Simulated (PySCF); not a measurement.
# P···C3H5: magnetic exchange

Aim: compute the magnetic exchange of P···C3H5.

Programs: PySCF 2.14.0, with routines of our own; each step states its level. All values are computed. Atoms count from 0.

## 1. The system as given

9 atoms, charge 0, high-spin multiplicity 5; geometry from: GFN2-xTB fragments, placed rigidly.

The system (radical pair): P···C3H5. The radical centres are 2.75 Å apart, face to face; the spin sites are atom 0 (3 unpaired) and atoms 1, 2, 3, 4, 5, 6, 7, 8 (1 unpaired).

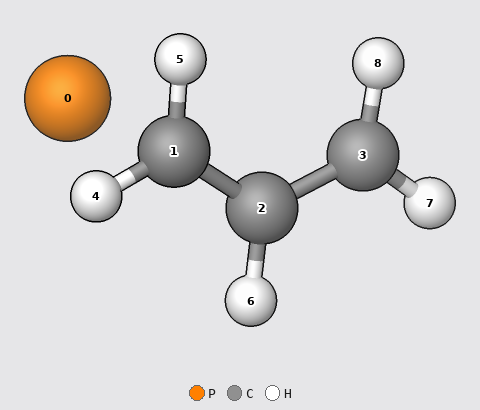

The starting geometry (phosphorus orange, carbon grey, hydrogen white).

## 2. Magnetic exchange: CASSCF and SC-NEVPT2/def2-SVP (4,4)

The job: settings as JSON, then the geometry in Å.

```
{"job": {"kind": "cas", "basis": "def2-SVP", "active": "magnetic", "zfs": false}, "charge": 0, "high_spin_multiplicity": 5, "spin_sites": [[[0], 3], [[1, 2, 3, 4, 5, 6, 7, 8], 1]]}
P     -1.078200     0.145100    -2.440000
C     -1.078200     0.145100     0.305000
C      0.134800    -0.496500     0.305000
C      1.347700     0.145300     0.305000
H     -2.004400    -0.399400     0.305100
H     -1.134900     1.219600     0.305000
H      0.135300    -1.580000     0.304900
H      2.274100    -0.398800     0.305100
H      1.403800     1.219700     0.305000
```

Method: CASSCF and SC-NEVPT2/def2-SVP spin states, gas phase.

The run is started by

```console
OMP_NUM_THREADS=1 python exch_run.py task.json out
```

One launch serves the whole session: the jobs run in the order shown.

The program printed:

```text
start orbitals: natural orbitals of the high-spin HF determinant (converged)
active space: 4 electrons in 4 orbitals, 17 closed; orbitals optimised for multiplicities 5 3
macro   0  E = -456.9388030593  dE =  0.000e+00  |g| = 1.121e-01
macro   1  E = -456.9425540092  dE = -3.751e-03  |g| = 4.051e-02
macro   2  E = -456.9431206370  dE = -5.666e-04  |g| = 2.206e-02
macro   3  E = -456.9432239514  dE = -1.033e-04  |g| = 1.031e-02
macro   4  E = -456.9433649444  dE = -1.410e-04  |g| = 1.579e-02
macro   5  E = -456.9436735429  dE = -3.086e-04  |g| = 3.066e-02
macro   6  E = -456.9439211496  dE = -2.476e-04  |g| = 3.396e-02
macro   7  E = -456.9441308568  dE = -2.097e-04  |g| = 1.839e-02
macro   8  E = -456.9442597136  dE = -1.289e-04  |g| = 8.680e-03
macro   9  E = -456.9442792064  dE = -1.949e-05  |g| = 5.771e-03
macro  10  E = -456.9442917820  dE = -1.258e-05  |g| = 2.050e-03
macro  11  E = -456.9442930222  dE = -1.240e-06  |g| = 7.844e-04
macro  12  E = -456.9442931763  dE = -1.541e-07  |g| = 2.854e-04
macro  13  E = -456.9442932008  dE = -2.449e-08  |g| = 1.075e-04
CASSCF converged, mean energy = -456.9442932008
2S+1 = 5  root 0  E(CAS) = -456.93177267  E(NEVPT2) = -457.40252442  occupations 1.000 1.000 1.000 1.000
2S+1 = 3  root 0  E(CAS) = -456.95681373  E(NEVPT2) = -457.43071570  occupations 1.579 1.000 1.000 0.420
```

Wall time 1.1 s (1 thread of Intel Xeon 6975P-C, shared host); peak memory 0.25 GiB.

Key values:

```csv
quantity,value
J (CASSCF),-1374 cm⁻¹
J (NEVPT2),-1547 cm⁻¹
low less high spin (NEVPT2),-17.7 kcal/mol
```

Mulliken spin populations of the high-spin state:

| atom | value (e) |
| --- | --- |
| P0 | 3.00 |
| C1 | 0.70 |
| C2 | 0.01 |
| C3 | 0.28 |
| H4 | 0.01 |
| H5 | 0.01 |
| H6 | 0.00 |
| H7 | 0.00 |
| H8 | 0.00 |

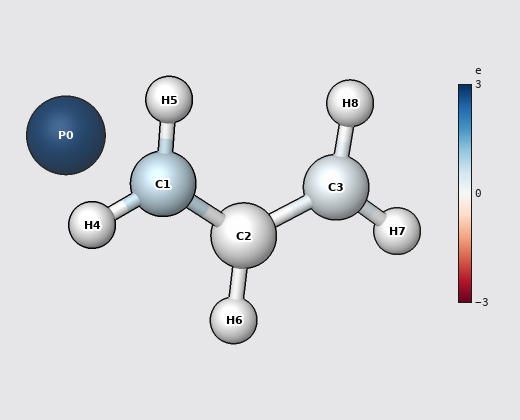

Mulliken spin populations of the high-spin state, as colours on the atoms.

## 3. Magnetic exchange: HF/def2-SVP

The job, as its differences from that of step 2:

```diff
@@ -1,2 +1,2 @@
-{"job": {"kind": "cas", "basis": "def2-SVP", "active": "magnetic", "zfs": false}, "charge": 0, "high_spin_multiplicity": 5, "spin_sites": [[[0], 3], [[1, 2, 3, 4, 5, 6, 7, 8], 1]]}
+{"job": {"kind": "bs", "xc": "HF", "basis": "def2-SVP", "rks": false}, "charge": 0, "high_spin_multiplicity": 5, "spin_sites": [[[0], 3], [[1, 2, 3, 4, 5, 6, 7, 8], 1]]}
 P     -1.078200     0.145100    -2.440000
```

Level: HF/def2-SVP high-spin and broken-symmetry single points, gas phase.

The program printed:

```text
high-spin state, multiplicity 5
final grid: 72416 points
cycle   1  E = -456.8836286975  dE =  1.549e-01  |g| = 2.426e-01  |ddm| = 2.157e+00
cycle   2  E = -456.9390207001  dE = -5.539e-02  |g| = 8.391e-02  |ddm| = 3.781e-01
cycle   3  E = -456.9489579191  dE = -9.937e-03  |g| = 4.269e-02  |ddm| = 1.606e-01
cycle   4  E = -456.9524556042  dE = -3.498e-03  |g| = 2.861e-02  |ddm| = 7.738e-02
cycle   5  E = -456.9555301766  dE = -3.075e-03  |g| = 1.449e-02  |ddm| = 1.070e-01
cycle   6  E = -456.9563465804  dE = -8.164e-04  |g| = 5.144e-03  |ddm| = 7.153e-02
cycle   7  E = -456.9564061558  dE = -5.958e-05  |g| = 2.399e-03  |ddm| = 1.514e-02
cycle   8  E = -456.9564234266  dE = -1.727e-05  |g| = 1.098e-03  |ddm| = 8.249e-03
cycle   9  E = -456.9564282340  dE = -4.807e-06  |g| = 3.732e-04  |ddm| = 5.378e-03
cycle  10  E = -456.9564286605  dE = -4.265e-07  |g| = 1.752e-04  |ddm| = 1.388e-03
cycle  11  E = -456.9564287382  dE = -7.776e-08  |g| = 7.904e-05  |ddm| = 6.202e-04
cycle  12  E = -456.9564287546  dE = -1.637e-08  |g| = 3.266e-05  |ddm| = 2.836e-04
cycle  13  E = -456.9564287572  dE = -2.577e-09  |g| = 9.729e-06  |ddm| = 1.152e-04
converged SCF energy = -456.9564287572

broken-symmetry state, M_S = 1, start: spins of the second site flipped
final grid: 72416 points
cycle   1  E = -456.9553431085  dE = -3.082e-02  |g| = 6.226e-02  |ddm| = 2.484e-01
cycle   2  E = -456.9639554587  dE = -8.612e-03  |g| = 4.065e-02  |ddm| = 1.321e-01
cycle   3  E = -456.9694103753  dE = -5.455e-03  |g| = 2.062e-02  |ddm| = 1.465e-01
cycle   4  E = -456.9706173291  dE = -1.207e-03  |g| = 9.967e-03  |ddm| = 7.265e-02
cycle   5  E = -456.9708943860  dE = -2.771e-04  |g| = 3.674e-03  |ddm| = 3.429e-02
cycle   6  E = -456.9709338228  dE = -3.944e-05  |g| = 1.672e-03  |ddm| = 1.289e-02
cycle   7  E = -456.9709413924  dE = -7.570e-06  |g| = 6.166e-04  |ddm| = 6.347e-03
cycle   8  E = -456.9709424942  dE = -1.102e-06  |g| = 3.039e-04  |ddm| = 1.959e-03
cycle   9  E = -456.9709428347  dE = -3.404e-07  |g| = 1.269e-04  |ddm| = 1.281e-03
cycle  10  E = -456.9709428836  dE = -4.897e-08  |g| = 5.589e-05  |ddm| = 4.669e-04
cycle  11  E = -456.9709428917  dE = -8.120e-09  |g| = 2.093e-05  |ddm| = 2.106e-04
converged SCF energy = -456.9709428917

<S^2> high spin = 6.1892, broken symmetry = 3.0795
E(HS) - E(BS) = 3185.48 cm-1
J_noodleman = -1061.83 cm-1
J_unprojected = -796.37 cm-1
J_yamaguchi = -1024.37 cm-1
```

It took 0.4 s on 1 thread of Intel Xeon 6975P-C, shared host; peak memory 0.25 GiB.

The high-spin determinant is itself spin-contaminated (⟨S²⟩ 6.19 against 6.00), which the projection doesn't allow for.

In short:

| quantity | value |
| --- | --- |
| J (Yamaguchi) | -1024 cm⁻¹ |
| low less high spin, projected | -12.3 kcal/mol |

## 4. Magnetic exchange: M06-2X/def2-SVP

The job, as its differences from that of step 3:

```diff
@@ -1,2 +1,2 @@
-{"job": {"kind": "bs", "xc": "HF", "basis": "def2-SVP", "rks": false}, "charge": 0, "high_spin_multiplicity": 5, "spin_sites": [[[0], 3], [[1, 2, 3, 4, 5, 6, 7, 8], 1]]}
+{"job": {"kind": "bs", "xc": "M06-2X", "grid": 2, "basis": "def2-SVP", "rks": false}, "charge": 0, "high_spin_multiplicity": 5, "spin_sites": [[[0], 3], [[1, 2, 3, 4, 5, 6, 7, 8], 1]]}
 P     -1.078200     0.145100    -2.440000
```

Level: M06-2X/def2-SVP high-spin and broken-symmetry single points, gas phase.

The program printed:

```text
high-spin state, multiplicity 5
final grid: 72416 points
cycle   1  E = -458.2166342502  dE = -1.478e-02  |g| = 4.205e-02  |ddm| = 3.040e-01
cycle   2  E = -458.2191334990  dE = -2.499e-03  |g| = 2.669e-02  |ddm| = 9.506e-02
cycle   3  E = -458.2198909731  dE = -7.575e-04  |g| = 1.337e-02  |ddm| = 3.952e-02
cycle   4  E = -458.2203676988  dE = -4.767e-04  |g| = 5.161e-03  |ddm| = 4.862e-02
cycle   5  E = -458.2204018714  dE = -3.417e-05  |g| = 1.971e-03  |ddm| = 1.102e-02
cycle   6  E = -458.2204115003  dE = -9.629e-06  |g| = 8.259e-04  |ddm| = 6.514e-03
cycle   7  E = -458.2204135668  dE = -2.067e-06  |g| = 5.286e-04  |ddm| = 2.523e-03
cycle   8  E = -458.2204150011  dE = -1.434e-06  |g| = 3.837e-04  |ddm| = 2.376e-03
cycle   9  E = -458.2204155995  dE = -5.984e-07  |g| = 9.890e-05  |ddm| = 2.215e-03
cycle  10  E = -458.2204156574  dE = -5.785e-08  |g| = 3.031e-05  |ddm| = 7.378e-04
cycle  11  E = -458.2204156605  dE = -3.068e-09  |g| = 7.965e-06  |ddm| = 1.758e-04
converged SCF energy = -458.2204156605

broken-symmetry state, M_S = 1, start: spins of the second site flipped
final grid: 72416 points
cycle   1  E = -458.2375418517  dE = -2.341e-02  |g| = 3.475e-02  |ddm| = 3.147e-01
cycle   2  E = -458.2419205773  dE = -4.379e-03  |g| = 2.078e-02  |ddm| = 1.373e-01
cycle   3  E = -458.2430097556  dE = -1.089e-03  |g| = 1.740e-02  |ddm| = 6.105e-02
cycle   4  E = -458.2437982610  dE = -7.885e-04  |g| = 4.733e-03  |ddm| = 7.793e-02
cycle   5  E = -458.2439087917  dE = -1.105e-04  |g| = 3.596e-03  |ddm| = 2.408e-02
cycle   6  E = -458.2439620860  dE = -5.329e-05  |g| = 1.893e-03  |ddm| = 1.697e-02
cycle   7  E = -458.2439847059  dE = -2.262e-05  |g| = 8.761e-04  |ddm| = 1.304e-02
cycle   8  E = -458.2439901924  dE = -5.486e-06  |g| = 2.099e-04  |ddm| = 8.427e-03
cycle   9  E = -458.2439903827  dE = -1.904e-07  |g| = 5.649e-05  |ddm| = 1.475e-03
cycle  10  E = -458.2439903916  dE = -8.904e-09  |g| = 2.650e-05  |ddm| = 2.702e-04
converged SCF energy = -458.2439903916

<S^2> high spin = 6.0287, broken symmetry = 2.6356
E(HS) - E(BS) = 5174.06 cm-1
J_noodleman = -1724.69 cm-1
J_unprojected = -1293.51 cm-1
J_yamaguchi = -1524.90 cm-1
```

Wall time 8.8 s (1 thread of Intel Xeon 6975P-C, shared host); peak memory 0.39 GiB.

Key values:

```csv
quantity,value
J (Yamaguchi),-1525 cm⁻¹
"low less high spin, projected",-17.6 kcal/mol
```

## 5. Magnetic exchange: CASSCF and SC-NEVPT2/def2-SVP (6,6)

The job, as its differences from that of step 4:

```diff
@@ -1,2 +1,2 @@
-{"job": {"kind": "bs", "xc": "M06-2X", "grid": 2, "basis": "def2-SVP", "rks": false}, "charge": 0, "high_spin_multiplicity": 5, "spin_sites": [[[0], 3], [[1, 2, 3, 4, 5, 6, 7, 8], 1]]}
+{"job": {"kind": "cas", "basis": "def2-SVP", "active": "natural", "max": 6, "thr": 0.008, "zfs": false}, "charge": 0, "high_spin_multiplicity": 5, "spin_sites": [[[0], 3], [[1, 2, 3, 4, 5, 6, 7, 8], 1]]}
 P     -1.078200     0.145100    -2.440000
```

Level: CASSCF and SC-NEVPT2/def2-SVP spin states, gas phase.

The program printed:

```text
start orbitals: natural orbitals of the high-spin HF determinant (converged)
active space: 6 electrons in 6 orbitals, 16 closed; orbitals optimised for multiplicities 5 3
macro   0  E = -456.9814924755  dE =  0.000e+00  |g| = 5.928e-02
macro   1  E = -456.9824800778  dE = -9.876e-04  |g| = 1.832e-02
macro   2  E = -456.9826164893  dE = -1.364e-04  |g| = 6.125e-03
macro   3  E = -456.9826314360  dE = -1.495e-05  |g| = 3.378e-03
macro   4  E = -456.9826386833  dE = -7.247e-06  |g| = 1.778e-03
macro   5  E = -456.9826401831  dE = -1.500e-06  |g| = 1.035e-03
macro   6  E = -456.9826405787  dE = -3.956e-07  |g| = 2.824e-04
macro   7  E = -456.9826406037  dE = -2.503e-08  |g| = 8.682e-05
CASSCF converged, mean energy = -456.9826406037
2S+1 = 5  root 0  E(CAS) = -456.97197793  E(NEVPT2) = -457.41027961  occupations 1.907 1.009 1.000 1.000 0.991 0.094
2S+1 = 3  root 0  E(CAS) = -456.99330328  E(NEVPT2) = -457.43386419  occupations 1.913 1.510 1.000 1.000 0.490 0.087
```

Wall time 0.5 s (1 thread of Intel Xeon 6975P-C, shared host); peak memory 0.39 GiB.

From this job:

```
                   quantity           value
                 J (CASSCF)      -1170 cm⁻¹
                 J (NEVPT2)      -1294 cm⁻¹
low less high spin (NEVPT2)  -14.8 kcal/mol
```

## 6. Magnetic exchange: M06-2X/def2-SVP, X2C, grid 1

The job: settings as JSON, then the geometry in Å.

```
{"job": {"kind": "bs", "xc": "M06-2X", "grid": 1, "basis": "def2-SVP", "rks": false, "x2c": true}, "charge": 0, "high_spin_multiplicity": 5, "spin_sites": [[[0], 3], [[1, 2, 3, 4, 5, 6, 7, 8], 1]]}
P     -1.078200     0.145100    -2.440000
C     -1.078200     0.145100     0.305000
C      0.134800    -0.496500     0.305000
C      1.347700     0.145300     0.305000
H     -2.004400    -0.399400     0.305100
H     -1.134900     1.219600     0.305000
H      0.135300    -1.580000     0.304900
H      2.274100    -0.398800     0.305100
H      1.403800     1.219700     0.305000
```

With the program's defaults for keys left out, this is: M06-2X/def2-SVP high-spin and broken-symmetry single points, scalar X2C, gas phase.

The program printed:

```text
high-spin state, multiplicity 5
final grid: 34312 points
cycle   1  E = -458.9742136371  dE =  1.747e-01  |g| = 1.368e-01  |ddm| = 2.185e+00
cycle   2  E = -458.9900838638  dE = -1.587e-02  |g| = 6.254e-02  |ddm| = 2.808e-01
cycle   3  E = -458.9928674652  dE = -2.784e-03  |g| = 3.005e-02  |ddm| = 1.086e-01
cycle   4  E = -458.9936985619  dE = -8.311e-04  |g| = 9.234e-03  |ddm| = 4.875e-02
cycle   5  E = -458.9938246455  dE = -1.261e-04  |g| = 5.189e-03  |ddm| = 1.721e-02
cycle   6  E = -458.9938809164  dE = -5.627e-05  |g| = 1.638e-03  |ddm| = 1.608e-02
cycle   7  E = -458.9938868399  dE = -5.924e-06  |g| = 9.073e-04  |ddm| = 4.958e-03
cycle   8  E = -458.9938882885  dE = -1.449e-06  |g| = 4.641e-04  |ddm| = 2.228e-03
cycle   9  E = -458.9938891460  dE = -8.575e-07  |g| = 2.655e-04  |ddm| = 1.723e-03
cycle  10  E = -458.9938895719  dE = -4.259e-07  |g| = 1.058e-04  |ddm| = 1.699e-03
cycle  11  E = -458.9938896430  dE = -7.110e-08  |g| = 3.664e-05  |ddm| = 7.919e-04
cycle  12  E = -458.9938896488  dE = -5.767e-09  |g| = 7.177e-06  |ddm| = 2.616e-04
converged SCF energy = -458.9938896488

broken-symmetry state, M_S = 1, start: spins of the second site flipped
final grid: 34312 points
cycle   1  E = -459.0110073294  dE = -2.333e-02  |g| = 3.468e-02  |ddm| = 3.138e-01
cycle   2  E = -459.0153834440  dE = -4.376e-03  |g| = 2.072e-02  |ddm| = 1.373e-01
cycle   3  E = -459.0164764630  dE = -1.093e-03  |g| = 1.740e-02  |ddm| = 6.116e-02
cycle   4  E = -459.0172692125  dE = -7.927e-04  |g| = 4.769e-03  |ddm| = 7.812e-02
cycle   5  E = -459.0173814816  dE = -1.123e-04  |g| = 3.639e-03  |ddm| = 2.410e-02
cycle   6  E = -459.0174366209  dE = -5.514e-05  |g| = 1.920e-03  |ddm| = 1.727e-02
cycle   7  E = -459.0174600467  dE = -2.343e-05  |g| = 8.817e-04  |ddm| = 1.334e-02
cycle   8  E = -459.0174655851  dE = -5.538e-06  |g| = 2.103e-04  |ddm| = 8.473e-03
cycle   9  E = -459.0174657752  dE = -1.900e-07  |g| = 5.565e-05  |ddm| = 1.486e-03
cycle  10  E = -459.0174657835  dE = -8.338e-09  |g| = 2.499e-05  |ddm| = 2.619e-04
converged SCF energy = -459.0174657835

<S^2> high spin = 6.0284, broken symmetry = 2.6340
E(HS) - E(BS) = 5174.36 cm-1
J_noodleman = -1724.79 cm-1
J_unprojected = -1293.59 cm-1
J_yamaguchi = -1524.37 cm-1
```

It took 4.9 s on 1 thread of Intel Xeon 6975P-C, shared host; peak memory 0.39 GiB.

From this job:

```csv
quantity,value
J (Yamaguchi),-1524 cm⁻¹
"low less high spin, projected",-17.6 kcal/mol
```

## 7. Spin gaps side by side

J for H = −2J S1·S2; the gap is low spin less high spin (projected; unprojected where the broken-symmetry state collapsed; or NEVPT2):

```
step                                level  geometry  J (cm⁻¹)  gap (kcal/mol)   time
   2  CASSCF and SC-NEVPT2/def2-SVP (4,4)       one     -1547           -17.7  1.1 s
   3                          HF/def2-SVP       one     -1024           -12.3  0.4 s
   4                      M06-2X/def2-SVP       one     -1525           -17.6  8.8 s
   5  CASSCF and SC-NEVPT2/def2-SVP (6,6)       one     -1294           -14.8  0.5 s
   6         M06-2X/def2-SVP, X2C, grid 1       one     -1524           -17.6  4.9 s
```

CASSCF times leave out a start SCF that an earlier step had already made.

## 8. What came out

| quantity | value |
| --- | --- |
| J (CASSCF) (step 2, CASSCF and SC-NEVPT2/def2-SVP (4,4)) | -1374 cm⁻¹ |
| J (NEVPT2) (step 2, CASSCF and SC-NEVPT2/def2-SVP (4,4)) | -1547 cm⁻¹ |
| low less high spin (NEVPT2) (step 2, CASSCF and SC-NEVPT2/def2-SVP (4,4)) | -17.7 kcal/mol |
| J | -1547 (CASSCF and SC-NEVPT2/def2-SVP (4,4)) to -1024 cm⁻¹ (HF/def2-SVP) |

In words: The levels with a meaningful J put the low-spin state lower (antiferromagnetic coupling), from -1547 to -1024 cm⁻¹.
